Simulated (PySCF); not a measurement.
# NMR shielding calculation, with input and output: C₇H₁₄

The run: NMR shielding calculation of C₇H₁₄ (methylcyclohexane), SMILES CC1CCCCC1. Method and program: GIAO WP04/pcSseg-1 NMR shielding, non-relativistic, IEF-PCM chloroform (PySCF 2.14.0).

The geometry comes from this level: PBE0-D3(BJ)/def2-SVP. It belongs to a series of runs on one base structure; here: solvent chloroform. Figures and captions count atoms from 1; the log counts them from 0 in places.

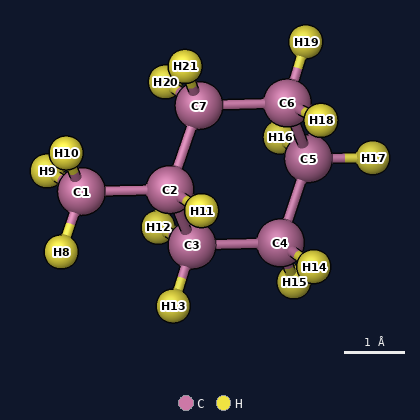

Fig. 1: The input geometry (ball-and-stick view, seen at a tilt; atoms are numbered from 1 in the order of the input). Bond lengths as drawn: C–C 1.52 to 1.53 Å and C–H 1.10 to 1.11 Å.

Input:
```
{"job": {"kind": "nmr", "xc": "WP04", "basis": "pcSseg-1", "solvent": "chloroform", "pop": false}, "charge": 0, "multiplicity": 1}
C      2.374664     0.122115     0.448121
C      0.964292     0.244590    -0.108265
C      0.268825    -1.114822    -0.199745
C     -1.153334    -1.003210    -0.738372
C     -1.985988    -0.025122     0.083508
C     -1.308325     1.338137     0.171261
C      0.114163     1.220175     0.707537
H      2.990767    -0.557550    -0.161385
H      2.357376    -0.276883     1.476140
H      2.881478     1.099433     0.479816
H      1.033856     0.648853    -1.137142
H      0.243228    -1.565858     0.810357
H      0.865175    -1.799279    -0.826326
H     -1.116944    -0.655247    -1.786845
H     -1.633271    -1.995235    -0.759540
H     -2.116842    -0.430134     1.103680
H     -2.997758     0.073445    -0.342453
H     -1.278995     1.793060    -0.835642
H     -1.899181     2.022786     0.801358
H      0.081823     0.867376     1.755843
H      0.599772     2.210290     0.731762
```

The first line tells a small driver script what to run in PySCF; the rest is the geometry in Å.

Run on 1 CPU thread, shared host.

Launch command:
```bash
OMP_NUM_THREADS=1 python <driver script> task.json out
```

The program's output:
```
coarse grid: 16288 points
cycle   1  E = -282.2856526109  dE =  3.967e-01  |g| = 7.315e-01  |ddm| = 4.004e+00
cycle   2  E = -282.1788716238  dE =  1.068e-01  |g| = 9.687e-01  |ddm| = 1.485e+00
cycle   3  E = -282.4315910318  dE = -2.527e-01  |g| = 7.629e-02  |ddm| = 9.302e-01
cycle   4  E = -282.4327025765  dE = -1.112e-03  |g| = 2.921e-02  |ddm| = 9.167e-02
cycle   5  E = -282.4328887079  dE = -1.861e-04  |g| = 8.213e-03  |ddm| = 2.483e-02
cycle   6  E = -282.4329047408  dE = -1.603e-05  |g| = 6.459e-04  |ddm| = 6.612e-03
cycle   7  E = -282.4329048307  dE = -8.995e-08  |g| = 2.604e-04  |ddm| = 7.342e-04
final grid: 153664 points
cycle   8  E = -282.4999984134  dE = -9.127e-05  |g| = 1.019e-02  |ddm| = 4.256e-02
cycle   9  E = -282.4999769213  dE =  2.149e-05  |g| = 1.370e-02  |ddm| = 2.015e-02
cycle  10  E = -282.5000260080  dE = -4.909e-05  |g| = 7.081e-04  |ddm| = 1.178e-02
cycle  11  E = -282.5000261045  dE = -9.644e-08  |g| = 2.938e-04  |ddm| = 8.391e-04
cycle  12  E = -282.5000261242  dE = -1.972e-08  |g| = 5.894e-05  |ddm| = 2.301e-04
cycle  13  E = -282.5000261250  dE = -8.201e-10  |g| = 4.992e-06  |ddm| = 5.518e-05
```

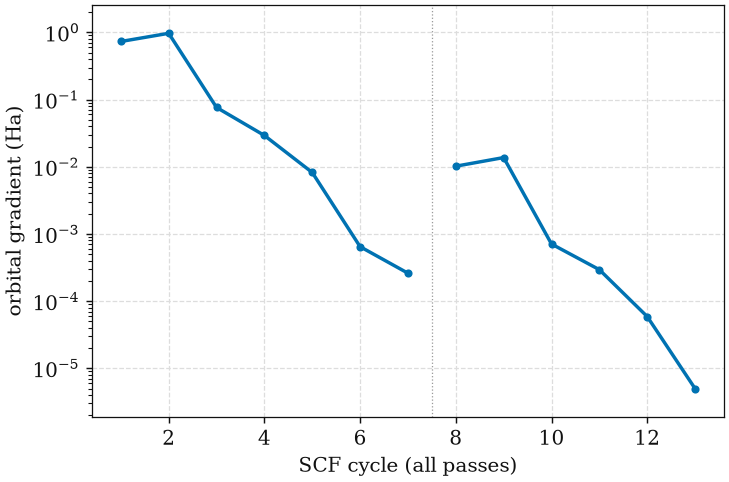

Fig. 2: Convergence of the self-consistent field: orbital gradient against the SCF cycle. The dotted line marks the change from a coarse to the final integration grid. The first 7 cycles use a coarse grid, the final grid takes over at cycle 8, and the field converges after 13 cycles in all.

```
converged SCF energy = -282.5000261250

GIAO shielding tensors (ppm)
atom      isotropic    diamagn.    paramagn.     s11        s22        s33       span
  0 C      147.832     246.649     -98.817    131.849    138.283    173.365     41.515
  1 C      136.110     249.271    -113.161    132.005    134.176    142.149     10.144
  2 C      135.489     250.806    -115.316    127.019    130.928    148.521     21.503
  3 C      142.511     249.094    -106.583    139.285    141.069    147.178      7.892
  4 C      142.949     249.123    -106.174    139.030    143.892    145.925      6.895
  5 C      142.516     248.907    -106.391    139.274    141.084    147.189      7.914
  6 C      135.473     250.531    -115.058    126.960    130.954    148.503     21.543
  7 H       30.580      29.271       1.309     26.584     28.309     36.848     10.264
  8 H       30.897      30.436       0.461     27.553     29.115     36.021      8.468
  9 H       30.579      28.985       1.594     26.584     28.305     36.848     10.264
 10 H       30.513      34.375      -3.862     27.153     29.839     34.545      7.392
 11 H       30.775      33.742      -2.967     27.323     30.086     34.916      7.594
 12 H       30.189      32.216      -2.027     25.576     29.476     35.514      9.938
 13 H       30.423      32.054      -1.631     26.983     28.552     35.736      8.753
 14 H       30.096      29.603       0.493     25.525     28.152     36.612     11.087
 15 H       30.528      31.493      -0.964     27.352     28.372     35.861      8.509
 16 H       30.157      28.510       1.647     25.794     28.031     36.645     10.851
 17 H       30.424      31.731      -1.308     26.985     28.551     35.736      8.751
 18 H       30.097      28.972       1.125     25.526     28.152     36.613     11.087
 19 H       30.775      33.371      -2.596     27.323     30.087     34.915      7.593
 20 H       30.188      31.560      -1.372     25.574     29.479     35.510      9.936
```

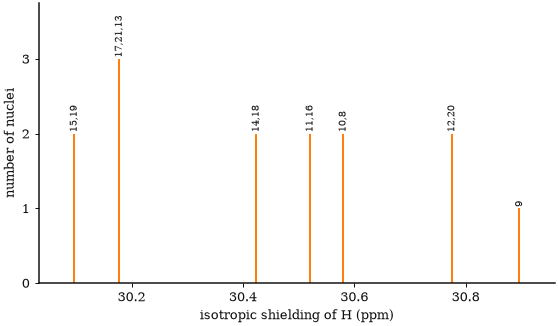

Fig. 3: Isotropic shieldings of the hydrogen nuclei in this fixed geometry, labelled by atom number; shielding grows to the right, so chemical shift grows to the left. The least shielded is H15 (30.1 ppm), the most shielded H9 (30.9 ppm).

Summary:

| quantity | value |
| --- | --- |
| outcome | converged |
| total energy | −282.500026 hartree |
| HOMO | −9.41 eV |
| LUMO | 0.09 eV |
| dipole moment | 0.08 D |
| isotropic shielding, C | 135.5 to 147.8 ppm |
| isotropic shielding, H | 30.1 to 30.9 ppm |
| wall time | 25 s |
| peak memory | 1.1 GiB |
